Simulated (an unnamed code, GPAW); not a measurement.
# N/V(110): work function by functional and basis

Wanted: work functions and dipole of N/V(110), with the cost of each level.

Main program and level: GPAW 26.7.0 and the unnamed code; unnamed-code plane waves; slab in vacuum with a dipole correction, relaxation; PAW set soft_1, in the first sound run; inputs show where later runs differ.

### Step 1. The structure

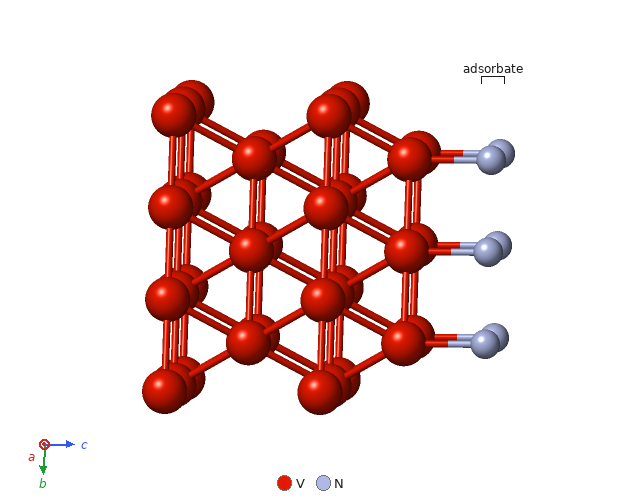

The cell as given, from the side, with the c axis across the page (vanadium red, nitrogen light blue). 2×3×1 cells are drawn. Some periodic images of atoms are drawn too.

The cell holds 5 atoms: 4 V and 1 N. Its edges and angles: a = 2.615 Å, b = 2.615 Å, c = 24.646 Å, α = 90.0°, β = 90.0°, γ = 70.5°. Vacuum lies along c.

### Step 2. Relaxation

The atoms are relaxed first, since the surface dipole, and with it the work function, follows the positions of the outer layers. The lowest 2 atoms are held at bulk positions and keep their forces.

Input file input.yaml:

```yaml
crystal:
  lattice:
    - [2.1354624792, -1.51, 0.0]
    - [2.1354624792, 1.51, 0.0]
    - [0.0, 0.0, 24.6463874376]
  atoms:
    - { symbol: V, position: [0.0, 0.0, 0.3245911808] }
    - { symbol: V, position: [0.5, 0.5, 0.4112352167] }
    - { symbol: V, position: [0.0, 0.0, 0.4978792527] }
    - { symbol: V, position: [0.5, 0.5, 0.5845232886] }
    - { symbol: "N", position: [0.5, 0.5, 0.6754088192] }
kpoints:
  mp_grid: { grid: [13, 13, 1] }
hamiltonian:
  xc: pbe
  pseudopotentials: { kind: paw, paw: { folder: soft_1 } }
scf:
  occupations: { method: fermi_dirac, width: 0.1 }
efield:
  axis: 3
  dipole_correction: true
  ramp_width: 0.05
relax:
  f_tol: 0.02
  max_steps: 60
  constraints: [{ sites: [0, 1] }]
output:
  write_potential: true
  write_density: true
  volumetric_format: npy
```

Command:

```sh
dft run input.yaml --threads 4 --pin off --max-ram 8192MiB --backend cpu --events-out ev --progress --plain --runs-dir out
```

Numbers of over 12 decimals in the logs are rounded to 6 here.

The program printed:

```text
Engine: dft, x86_64-unknown-linux-gnu
Pseudopotentials: kind: paw
Pseudopotential: V, paw, valence charge 13, recommended cutoff 420 eV (normal), soft_1/V.paw
Pseudopotential: N, paw, valence charge 5, recommended cutoff 420 eV (normal), soft_1/N.paw
Functional definition: PBE
  parameter kappa = 0.804
  parameter beta = 0.066725
  exchange = pbe_x(kappa = kappa, mu = beta*pi^2/3)
  correlation = pbe_c(beta = beta)
Crystal: 5 atoms, lattice volume = 158.947 Å³
Basis set: ecut = 420 eV, 3085 PW (Γ), exchange–correlation on 36×36×360 points (8 copies of the dense FFT grid, shifted against one another)
Bands: 35, of which v1, the nominal top of the filled ones, is band 29 counted from 1 (28 counted from 0)
Symmetry: 4 space group operations
Space group: Cmm2 (ITA 35), of the structure as read, at distance tolerance 5.4e-5 Å
k-points: 49 of 169
Non-local potential: V, projectors of the file, l = 0: 3, l = 1: 2, l = 2: 3, l = 3: 1
Non-local potential: N, projectors of the file, l = 0: 2, l = 1: 2, l = 2: 1
PAW form: soft (Blöchl's): semilocal exchange-correlation on the pseudo side does not see the compensation charge
PAW one-centre angular grid: V, 590 points (default); XC on 64 Gauss nodes
PAW one-centre angular grid: N, 110 points (default); XC on 64 Gauss nodes
Initial density: superposition of atomic densities (neutral atoms: chi_scale 0, normalization atom)
Initial wavefunctions: pseudopotential atomic-orbital guess
Functional: x = pbe(κ = 0.804, μ = 0.219515), c = pbe(β = 0.066725)
SCF iter   1: F=—  HF=-12032.179373 eV  |F-HF|=—  |Δ(HF+E_count)|=         —  Δρ=7.89e-2  dr2=9.98e1  ethr=3.10e-3  p=-0.000 e·Å  D=-1.64e-6 V/Å  ΔV_dip=0.00 eV  dr2_dipole=3.48e-1  V_vac-E_F(+/−)=8.87/8.87 eV  ⟨swp⟩=8.2  Hψ=8242  notcnv=0
efield: sawtooth ramp at fractional position 0.9750 (placed from the atoms, in the widest stretch of the axis that holds none; the zero of the levels goes with the place), width 0.0500; the density the first Hamiltonian is built on has a dipole p = -0.000 e·Å; the dipole correction subtracts the counter field D = -1.64e-6 V/Å, which shifts the + side's vacuum level by +0.00 eV against the − side's; the planar-averaged density in the ramp window peaks in size at 2.2e-5 e/Å³
preconditioner: auto → LDOS  [metal: Δε(μ)=0.005 eV  Ē_g=3.988 eV  σ=0.100 eV  W_gap=0.01  n_scr=18 (ndim 8)  ℏωp=14.7 eV  f_vac=0.511  D(μ)=5.62/eV (n_scr^D=18)  β→1.0]
SCF iter   2: F=—  HF=-12033.283335 eV  |F-HF|=—  |Δ(HF+E_count)|=    1.10e0  Δρ=1.02e-1  dr2=1.09e2  ethr=3.10e-3  p=-0.239 e·Å  D=-2.72e-1 V/Å  ΔV_dip=6.70 eV  dr2_dipole=1.67e0  V_vac-E_F(+/−)=8.64/1.94 eV  ⟨swp⟩=5.8  Hψ=5452  notcnv=0
SCF iter   3: F=—  HF=-12028.588709 eV  |F-HF|=—  |Δ(HF+E_count)|=    4.69e0  Δρ=2.80e-2  dr2=7.04e0  ethr=3.10e-3  p=-0.140 e·Å  D=-1.60e-1 V/Å  ΔV_dip=3.93 eV  dr2_dipole=1.15e0  V_vac-E_F(+/−)=8.49/4.56 eV  ⟨swp⟩=4.0  Hψ=4312  notcnv=0
SCF iter   4: F=—  HF=-12028.306981 eV  |F-HF|=—  |Δ(HF+E_count)|=   2.82e-1  Δρ=7.42e-3  dr2=1.79e-1  ethr=3.10e-3  p=-0.115 e·Å  D=-1.31e-1 V/Å  ΔV_dip=3.22 eV  dr2_dipole=6.38e-3  V_vac-E_F(+/−)=8.30/5.08 eV  ⟨swp⟩=3.9  Hψ=3980  notcnv=0
SCF iter   5: F=—  HF=-12028.288261 eV  |F-HF|=—  |Δ(HF+E_count)|=   1.87e-2  Δρ=4.98e-3  dr2=7.04e-2  ethr=3.14e-4  p=-0.121 e·Å  D=-1.37e-1 V/Å  ΔV_dip=3.38 eV  dr2_dipole=1.38e-4  V_vac-E_F(+/−)=8.25/4.87 eV  ⟨swp⟩=4.0  Hψ=3665  notcnv=0
SCF iter   6: F=—  HF=-12028.280577 eV  |F-HF|=—  |Δ(HF+E_count)|=   7.68e-3  Δρ=1.03e-3  dr2=5.17e-3  ethr=1.24e-4  p=-0.120 e·Å  D=-1.37e-1 V/Å  ΔV_dip=3.38 eV  dr2_dipole=1.20e-5  V_vac-E_F(+/−)=8.21/4.83 eV  ⟨swp⟩=2.3  Hψ=2800  notcnv=0
SCF iter   7: F=—  HF=-12028.280679 eV  |F-HF|=—  |Δ(HF+E_count)|=   1.02e-4  Δρ=3.74e-4  dr2=1.43e-3  ethr=9.08e-6  p=-0.120 e·Å  D=-1.37e-1 V/Å  ΔV_dip=3.37 eV  dr2_dipole=3.52e-4  V_vac-E_F(+/−)=8.20/4.83 eV  ⟨swp⟩=2.0  Hψ=2214  notcnv=0
SCF iter   8: F=—  HF=-12028.280641 eV  |F-HF|=—  |Δ(HF+E_count)|=   3.79e-5  Δρ=1.51e-4  dr2=4.92e-4  ethr=2.51e-6  p=-0.121 e·Å  D=-1.37e-1 V/Å  ΔV_dip=3.39 eV  dr2_dipole=2.37e-4  V_vac-E_F(+/−)=8.19/4.81 eV  ⟨swp⟩=1.6  Hψ=1896  notcnv=0
SCF iter   9: F=—  HF=-12028.280639 eV  |F-HF|=—  |Δ(HF+E_count)|=   1.91e-6  Δρ=5.36e-5  dr2=2.32e-5  ethr=8.64e-7  p=-0.121 e·Å  D=-1.38e-1 V/Å  ΔV_dip=3.41 eV  dr2_dipole=1.17e-6  V_vac-E_F(+/−)=8.19/4.79 eV  ⟨swp⟩=1.8  Hψ=1937  notcnv=0
SCF iter  10: F=—  HF=-12028.280640 eV  |F-HF|=—  |Δ(HF+E_count)|=   1.06e-6  Δρ=4.01e-5  dr2=2.02e-5  ethr=1.75e-8  p=-0.122 e·Å  D=-1.39e-1 V/Å  ΔV_dip=3.41 eV  dr2_dipole=6.80e-6  V_vac-E_F(+/−)=8.19/4.78 eV  ⟨swp⟩=14.2  Hψ=17164  notcnv=0
SCF iter  11: F=-12028.280639 eV  HF=-12028.280640 eV  |F-HF|=1.67e-6  |Δ(HF+E_count)|=   4.82e-8  Δρ=2.59e-5  dr2=1.78e-6  ethr=1.75e-8  p=-0.122 e·Å  D=-1.39e-1 V/Å  ΔV_dip=3.42 eV  dr2_dipole=2.52e-7  V_vac-E_F(+/−)=8.19/4.78 eV  ⟨swp⟩=11.6  Hψ=14395  notcnv=0
SCF 1 converged in 11 iterations: F = -12028.280639 eV  dr2 = 1.78e-6
  greatest PAW one-centre occupation: 1.000 electrons in one spin orbital (limit 2), on the V atom at site 1 (counted from 0), in its partial waves of l = 0
relax step   1: F+E_penalty+E_count = -12028.28063856 eV  Δ(F+E_penalty+E_count) = +0.000e0 eV  max|allowed force component| = 3.444e0 eV/Å  Δτ_max = 0.0000 Å  (11 SCF iters, dr2 threshold 1.00e-5 eV, accepted)
Initial density: handed on by an earlier stage of this run
Initial wavefunctions: those handed on with the density
SCF iter   1: F=—  HF=-12029.562372 eV  |F-HF|=—  |Δ(HF+E_count)|=         —  Δρ=3.53e-2  dr2=1.35e1  ethr=3.10e-3  p=-0.122 e·Å  D=-1.39e-1 V/Å  ΔV_dip=3.42 eV  dr2_dipole=4.00e0  V_vac-E_F(+/−)=8.21/4.79 eV  ⟨swp⟩=4.7  Hψ=4591  notcnv=0
efield: sawtooth ramp at fractional position 0.9750 (handed on by an earlier solve), width 0.0500; the density the first Hamiltonian is built on has a dipole p = -0.122 e·Å; the dipole correction subtracts the counter field D = -1.39e-1 V/Å, which shifts the + side's vacuum level by +3.42 eV against the − side's; the planar-averaged density in the ramp window peaks in size at 1.6e-5 e/Å³
preconditioner: auto → LDOS  [metal: Δε(μ)=0.017 eV  Ē_g=3.707 eV  σ=0.100 eV  W_gap=0.04  n_scr=18 (ndim 8)  ℏωp=14.7 eV  f_vac=0.526  D(μ)=7.56/eV (n_scr^D=66)  β→1.0]
SCF iter   2: F=—  HF=-12029.329037 eV  |F-HF|=—  |Δ(HF+E_count)|=   2.33e-1  Δρ=7.63e-3  dr2=1.47e-1  ethr=3.10e-3  p=-0.126 e·Å  D=-1.44e-1 V/Å  ΔV_dip=3.54 eV  dr2_dipole=1.12e-3  V_vac-E_F(+/−)=8.32/4.78 eV  ⟨swp⟩=2.1  Hψ=2685  notcnv=0
[...]
SCF iter   4: F=—  HF=-12029.800515 eV  |F-HF|=—  |Δ(HF+E_count)|=   3.07e-1  Δρ=1.13e-2  dr2=2.39e0  ethr=3.10e-3  p=-0.096 e·Å  D=-1.09e-1 V/Å  ΔV_dip=2.70 eV  dr2_dipole=1.18e0  V_vac-E_F(+/−)=7.50/4.80 eV  ⟨swp⟩=1.7  Hψ=2270  notcnv=0
SCF iter   5: F=—  HF=-12029.768773 eV  |F-HF|=—  |Δ(HF+E_count)|=   3.17e-2  Δρ=5.42e-3  dr2=2.28e-1  ethr=3.10e-3  p=-0.108 e·Å  D=-1.22e-1 V/Å  ΔV_dip=3.02 eV  dr2_dipole=7.96e-2  V_vac-E_F(+/−)=7.79/4.77 eV  ⟨swp⟩=1.0  Hψ=1733  notcnv=0
SCF iter   6: F=—  HF=-12029.784176 eV  |F-HF|=—  |Δ(HF+E_count)|=   1.54e-2  Δρ=9.71e-3  dr2=1.24e0  ethr=4.00e-4  p=-0.124 e·Å  D=-1.41e-1 V/Å  ΔV_dip=3.48 eV  dr2_dipole=5.78e-1  V_vac-E_F(+/−)=8.20/4.72 eV  ⟨swp⟩=2.2  Hψ=2733  notcnv=0  recentre
SCF iter   7: F=—  HF=-12029.761727 eV  |F-HF|=—  |Δ(HF+E_count)|=   2.24e-2  Δρ=7.75e-4  dr2=1.83e-3  ethr=4.00e-4  p=-0.114 e·Å  D=-1.30e-1 V/Å  ΔV_dip=3.20 eV  dr2_dipole=1.01e-4  V_vac-E_F(+/−)=7.95/4.75 eV  ⟨swp⟩=1.6  Hψ=2118  notcnv=0
SCF iter   8: F=—  HF=-12029.761906 eV  |F-HF|=—  |Δ(HF+E_count)|=   1.78e-4  Δρ=5.66e-4  dr2=3.14e-3  ethr=3.21e-6  p=-0.113 e·Å  D=-1.29e-1 V/Å  ΔV_dip=3.18 eV  dr2_dipole=1.40e-3  V_vac-E_F(+/−)=7.94/4.75 eV  ⟨swp⟩=2.8  Hψ=2750  notcnv=0
SCF iter   9: F=—  HF=-12029.761826 eV  |F-HF|=—  |Δ(HF+E_count)|=   7.96e-5  Δρ=1.35e-4  dr2=1.38e-5  ethr=1.75e-7  p=-0.114 e·Å  D=-1.29e-1 V/Å  ΔV_dip=3.19 eV  dr2_dipole=1.54e-6  V_vac-E_F(+/−)=7.94/4.75 eV  ⟨swp⟩=13.0  Hψ=17132  notcnv=0
SCF iter  10: F=-12029.761802 eV  HF=-12029.761829 eV  |F-HF|=2.70e-5  |Δ(HF+E_count)|=   2.79e-6  Δρ=4.16e-5  dr2=1.98e-5  ethr=2.42e-8  p=-0.114 e·Å  D=-1.30e-1 V/Å  ΔV_dip=3.19 eV  dr2_dipole=8.94e-6  V_vac-E_F(+/−)=7.95/4.75 eV  ⟨swp⟩=12.9  Hψ=16267  notcnv=0
SCF 3 converged in 10 iterations: F = -12029.761802 eV  dr2 = 1.98e-5
  Residual-converged pass: ⟨swp⟩=1.1  Hψ=1914  notcnv=0  max |occ|·‖R‖ = 7.1e-9 eV (tolerance 1.0e-8 eV)  dr2=1.98e-5  dr2_onsite=2.40e-7  max |Δocc| = 5.7e-11
relax step   3: F+E_penalty+E_count = -12029.76180199 eV  Δ(F+E_penalty+E_count) = -4.462e-1 eV  max|allowed force component| = 1.968e0 eV/Å  Δτ_max = 0.1949 Å  (10 SCF iters, dr2 threshold 1.00e-4 eV, accepted)
[...]
relax step   4: F+E_penalty+E_count = -12029.90443721 eV  Δ(F+E_penalty+E_count) = -1.426e-1 eV  max|allowed force component| = 2.032e-1 eV/Å  Δτ_max = 0.1946 Å  (7 SCF iters, dr2 threshold 1.00e-4 eV, accepted)
[...]
relax step   5: F+E_penalty+E_count = -12029.93520741 eV  Δ(F+E_penalty+E_count) = -3.077e-2 eV  max|allowed force component| = 8.727e-2 eV/Å  Δτ_max = 0.1756 Å  (7 SCF iters, dr2 threshold 2.58e-6 eV, accepted)
[...]
relax step   6: F+E_penalty+E_count = -12029.93563424 eV  Δ(F+E_penalty+E_count) = -4.268e-4 eV  max|allowed force component| = 5.154e-3 eV/Å  Δτ_max = 0.0084 Å  (6 SCF iters, dr2 threshold 4.76e-7 eV, accepted)
iter 1 solved again at ethr=1.88e-10 eV; its pass at ethr=3.10e-3 eV (dr2=1.07e-7 eV) is discarded
SCF iter   1: F=—  HF=-12029.935702 eV  |F-HF|=—  |Δ(HF+E_count)|=         —  Δρ=6.41e-6  dr2=1.07e-7  ethr=1.88e-10  p=-0.112 e·Å  D=-1.28e-1 V/Å  ΔV_dip=3.15 eV  dr2_dipole=1.43e-10  V_vac-E_F(+/−)=7.93/4.78 eV  ⟨swp⟩=1.3  Hψ=4622  notcnv=0
efield: sawtooth ramp at fractional position 0.9750 (handed on by an earlier solve), width 0.0500; the density the first Hamiltonian is built on has a dipole p = -0.112 e·Å; the dipole correction subtracts the counter field D = -1.28e-1 V/Å, which shifts the + side's vacuum level by +3.15 eV against the − side's; the planar-averaged density in the ramp window peaks in size at 4.3e-5 e/Å³
preconditioner: auto → LDOS  [metal: Δε(μ)=0.008 eV  Ē_g=3.848 eV  σ=0.100 eV  W_gap=0.02  n_scr=18 (ndim 8)  ℏωp=14.7 eV  f_vac=0.549  D(μ)=6.57/eV (n_scr^D=48)  β→1.0]
SCF iter   2: F=—  HF=-12029.935634 eV  |F-HF|=—  |Δ(HF+E_count)|=   6.80e-5  Δρ=7.30e-6  dr2=1.27e-7  ethr=1.88e-10  p=-0.112 e·Å  D=-1.28e-1 V/Å  ΔV_dip=3.15 eV  dr2_dipole=5.93e-9  V_vac-E_F(+/−)=7.93/4.78 eV  ⟨swp⟩=2.2  Hψ=3175  notcnv=0
SCF iter   3: F=-12029.935634 eV  HF=-12029.935634 eV  |F-HF|=1.28e-8  |Δ(HF+E_count)|=   6.03e-9  Δρ=1.35e-6  dr2=3.78e-9  ethr=1.75e-10  p=-0.112 e·Å  D=-1.28e-1 V/Å  ΔV_dip=3.15 eV  dr2_dipole=3.76e-13  V_vac-E_F(+/−)=7.93/4.78 eV  ⟨swp⟩=9.0  Hψ=12599  notcnv=0
SCF 7 converged in 3 iterations: F = -12029.935634 eV  dr2 = 3.78e-9
relax step   7: F+E_penalty+E_count = -12029.93563433 eV  Δ(F+E_penalty+E_count) = -9.233e-8 eV  max|allowed force component| = 4.911e-3 eV/Å  Δτ_max = 0.0000 Å  (3 SCF iters, accepted)
NSCF: frozen V_eff on 49 k-points
the band table was solved once a step of the walk had ended and its energy, with any forces and stress, was formed, with the checks that follow a solve (7925 applications of the Hamiltonian). They found nothing against the state; the energy, forces and stress were not computed again (output.eigenvalues in the input reference)
WARN: The output density's exchange-correlation potential varies sharply where the density is thin. Do not read a vacuum level from v_tot or v_xc, or from such a field of the output density. On a cell that repeats whose density bears no net charge and no dipole along the vacuum's axis use v_es (v_loc + v_h of the components); under efield.dipole_correction with no amplitude use v_es + v_field, which holds any externa [...]
SCF converged after 3 iterations
Free energy (F): -12029.935634 eV
Harris-Foulkes:  -12029.935634 eV  (|F-HF|=1.28e-8)
Internal energy: -12029.717543 eV  (E = F + TS)
E sigma→0 (E₀):  -12029.826589 eV
Entropy (-TS):   -0.218091 eV (-43.618 meV/atom)
Fermi energy:    2.053022 eV
Dipole field:    D = -0.127865 V/Å  (p = -0.112316 e·Å, saw-weighted, corrected)
Work function:   Φ+ = 7.9341 eV   Φ− = 4.7827 eV
Levels:          The Fermi level and band energies are counted from a zero that moves with the ramp; work functions are not
--- Per-component energies (eV) ---
  E_band       = -1354.096316
  E_kinetic    = 1302.302088
  E_local      = -78193.833560  (includes V_loc(G=0)·N_el)
  E_nonlocal   = 366.913577
  E_hartree    = 38348.912000
  E_xc         = -515.518084
  E_vxc        = -651.838789  (∫ρ·V_xc dr)
  E_paw        = -4630.033380  (= ΣΔE_a)
  E_vpaw       = -870.077448  (= ΣTr[D̂ρ^β])
  E_aug_tail   = 0.005000  (compensation charges beyond the density's cutoff)
  E_efield     = 0.007181  (sawtooth field / dipole correction)
  E_vefield    = -5.391457  (∫n·V_field dr)
  E_ewald      = 31291.527635
  E_smearing   = -0.218091  (= −TS)
  E_closure    = -0.000000  (closes the sum)
  Σ components = -12029.935634   (vs F -12029.935634, Δ=0.00e0)
--- Forces (eV/Å), atoms counted from 1 ---
  atom   1  V      0.00000000     0.00000000     0.47065516
  atom   2  V     -0.00000000     0.00000000    -0.47020834
  atom   3  V     -0.00000000     0.00000000    -0.00270046
  atom   4  V     -0.00000000     0.00000000    -0.00265872
  atom   5  N      0.00000000     0.00000000     0.00491119
  max |Σ_I F_I| component: 1.17e-6 eV/Å
--- Band table (eV; the first three rows and the last of 49) ---
  k-point 0: bands = [... 25 lower, 1.8696, 1.8919, 2.2976, 2.3344, 2.5947, 2.6067, 2.7776, 3.5802, ... 2 higher]
  k-point 1: bands = [... 25 lower, 1.7378, 1.8749, 2.1825, 2.3138, 2.4360, 2.5646, 2.7951, 3.3940, ... 2 higher]
  k-point 2: bands = [... 25 lower, 1.6262, 1.8695, 1.9112, 2.0536, 2.3798, 2.5134, 2.7679, 3.5401, ... 2 higher]
  k-point 48: bands = [... 25 lower, 1.1355, 1.3155, 1.8102, 2.5021, 3.5610, 3.6668, 4.1221, 4.3623, ... 2 higher]
--- Relaxed structure (7 steps of the walk, 7 accepted, 0 SCFs on fresh bases) ---
  F+E_penalty+E_count = -12029.93563433 eV   max|allowed force component| = 4.911e-3 eV/Å
  atoms:
    - { symbol: V, position: [0.0, 0.0, 0.324591] }
    - { symbol: V, position: [0.5, 0.5, 0.411235] }
    - { symbol: V, position: [-2.4635730658830403e-18, -2.4635730658830403e-18, 0.495316] }
    - { symbol: V, position: [0.5, 0.5, 0.580312] }
    - { symbol: N, position: [0.5, 0.5, 0.647147] }
```

It took 87 s on 4 threads of AMD EPYC 7R43, shared host; peak memory 0.65 GiB.

This run has no spin polarisation although its electron count is odd.

The steps of the relaxation:

| step | energy less that of the first step (eV) | largest force component (eV/Å) |
| --- | --- | --- |
| 1 | 0.0000 | 3.4435 |
| 2 | -1.0350 | 3.2587 |
| 3 | -1.4812 | 1.9684 |
| 4 | -1.6238 | 0.2032 |
| 5 | -1.6546 | 0.0873 |
| 6 | -1.6550 | 0.0052 |
| 7 | -1.6550 | 0.0049 |

The run keeps the 4 symmetry operations that it works with, so distortions that break them were not tested.

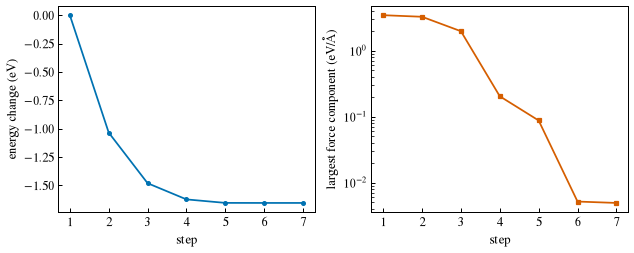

Energy and largest force along the relaxation.

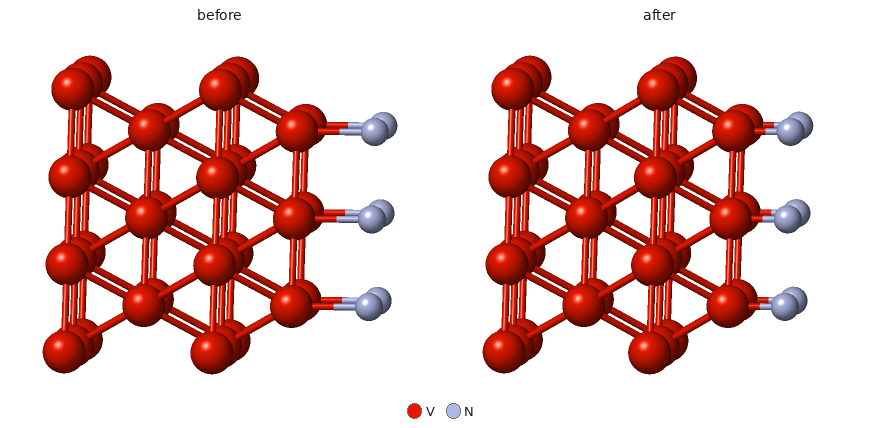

The structure before and after the relaxation, drawn at the same scale.

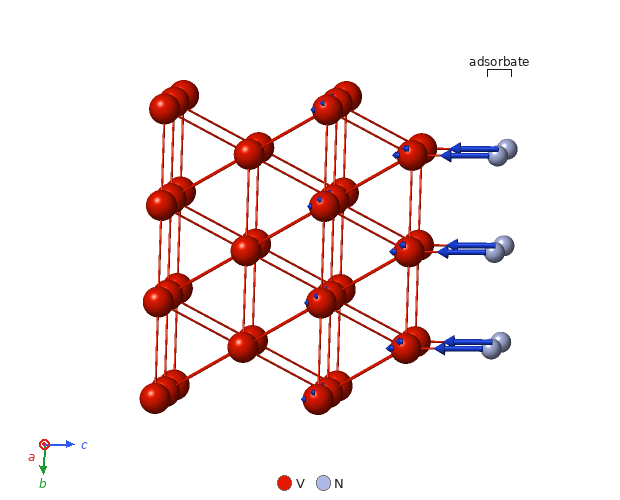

Displacements in the relaxation, exaggerated; the longest in the cell stands for 0.70 Å. 2×3×1 cells are drawn. Some periodic images of atoms are drawn too.

The atoms that moved most (Å):

| atom | dx | dy | dz | length |
| --- | --- | --- | --- | --- |
| N5 | 0.000 | 0.000 | -0.697 | 0.697 |
| V4 | 0.000 | 0.000 | -0.104 | 0.104 |
| V3 | 0.000 | 0.000 | -0.063 | 0.063 |

Final coordinates:

```xyz
5
Lattice="2.1355 -1.5100 0.0000 2.1355 1.5100 0.0000 0.0000 0.0000 24.6464" Properties=species:S:1:pos:R:3
V     0.0000    0.0000    8.0000
V     2.1355    0.0000   10.1355
V     0.0000    0.0000   12.2077
V     2.1355    0.0000   14.3026
N     2.1355    0.0000   15.9498
```

Numbers from this step:

| Quantity | Value |
| --- | --- |
| free energy | -12029.9356 eV |
| smearing term TS | 0.2181 eV |
| symmetry operations | 4 |
| upper work function | 7.934 eV |
| lower work function | 4.783 eV |
| dipole along the normal | -0.1123 e·Å |
| dipole field | -0.1279 V/Å |
| vacuum level above | 9.987 eV |
| vacuum level below | 6.836 eV |

The electrostatic potential energy of an electron (with the applied field's), less the Fermi level, planar mean oscillates, so the rows of the table below give means over windows of 2.12 Å about each position, cut where the curve ends. Its maxima inside the range that stand out by 2 % of the span (Å: eV): 9.0: -1.06, 11.2: -1.71, 13.3: -1.58, 15.3: -0.299, 20.0: 7.93. Its minima: 7.9: -15.8, 10.1: -15.6, 12.2: -15.7, 14.4: -15.7, 15.9: -5.72.

The electrostatic potential energy of an electron (with the applied field's), less the Fermi level, planar mean by z; means over each step:

| z (Å) | electrostatic potential energy of an electron (with the applied field's), less the Fermi level, planar mean (eV) |
| --- | --- |
| 1.06 | 5.01 |
| 3.18 | 4.78 |
| 5.30 | 4.51 |
| 7.42 | -7.21 |
| 9.54 | -8.96 |
| 11.66 | -9.44 |
| 13.78 | -9.33 |
| 15.90 | -1.28 |
| 18.02 | 7.82 |
| 20.14 | 7.93 |
| 22.26 | 7.93 |
| 24.38 | 7.68 |

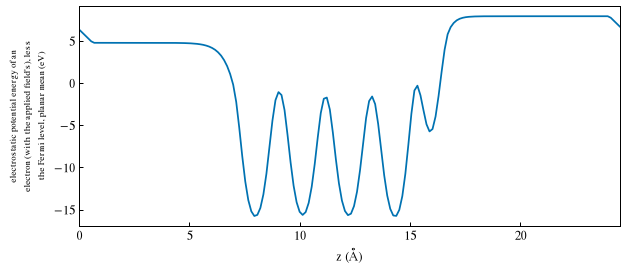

Electrostatic potential energy of an electron (with the applied field's), less the Fermi level, planar mean against z.

(Continued in part 2 of 3.)

[Logs are printed without paths, hosts, clocks, repeated set-up lines and the standing remarks that a program may print on its own settings, such as how far it seeks lower states.]

[Hosts, paths, dates, database ids (printed as entryN), source tags and the programs' standing remarks are cut or masked in the printed files.]
